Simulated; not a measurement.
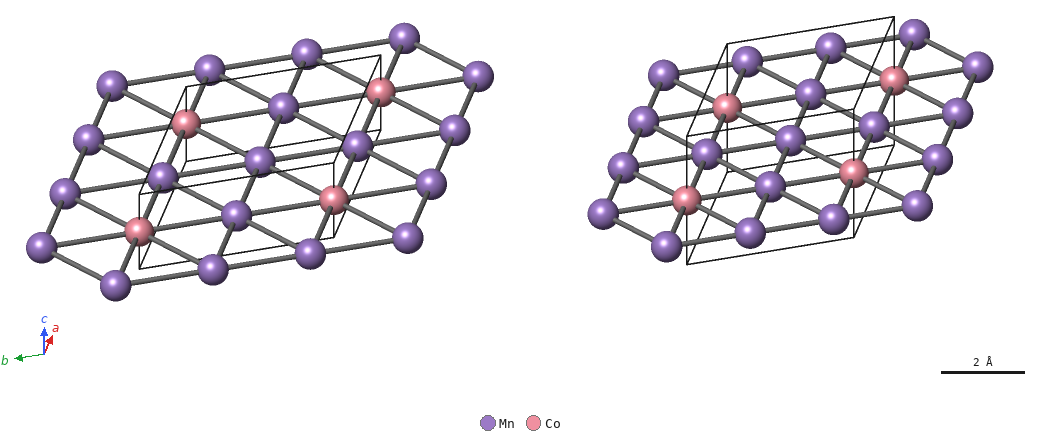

Two geometries of crystalline Mn3Co (a generated structure, set up in P6/mmm) (coarse preliminary run), drawn at one scale. One is the start of a relaxation, the other its converged end. The picture is a ball-and-stick view of the cell of the calculation, seen from a free direction.

Level of theory: DFT PBE, scalar-relativistic, plane waves, PAW. (plane-wave cutoff 420 eV; k-point mesh 6 × 6 × 6; occupations gaussian; smearing width 0.1 eV; collinear spin; cell and atoms relaxed; force threshold 0.04 eV/Å; at most 70 steps)

Q: Which one is relaxed?

A: The left one is the relaxed one. The atoms keep their places relative to the cell (all moves are under 0.005 Å). The volume changes by −21.0 %, with a = b 4.232 → 4.932 Å (+16.6 %), c 3.715 → 2.160 Å (−41.8 %). Near-neighbour distances that change, for instance: Mn–Mn 3.715 → 2.160 Å, Co–Co 3.715 → 2.160 Å, Mn–Mn 2.116 → 2.466 Å, Co–Mn 2.116 → 2.466 Å. The space group stays P6/mmm (No. 191). After 16 accepted moves (19 points after the start) the energy has fallen by 1716 meV per atom. All forces vanish by symmetry, so only the cell relaxes. The pressure goes from 47.55 to −0.03 GPa. The line search rejected the trial step at point 11 of the run. At 2 points the geometry stayed and the basis and grid were re-selected for the new cell (energy shift of 24.6 meV per atom at most each time). The program noted that the starting moments weren't kept. The run may lie on a higher electronic state than the lowest, so the end point isn't shown to be the ground-state structure.

The PBE cell relaxation behind this (4 atoms in its input) took 5.6 min of wall time on one thread of Intel Xeon Platinum 8488C (Sapphire Rapids), with a peak memory of 0.76 GiB. Command: `dft run input.yaml --threads 1 --pin off --max-ram 2560MiB --backend cpu --events-out ev --progress --plain --runs-dir out`. The host was shared with other jobs. The program was a development build.
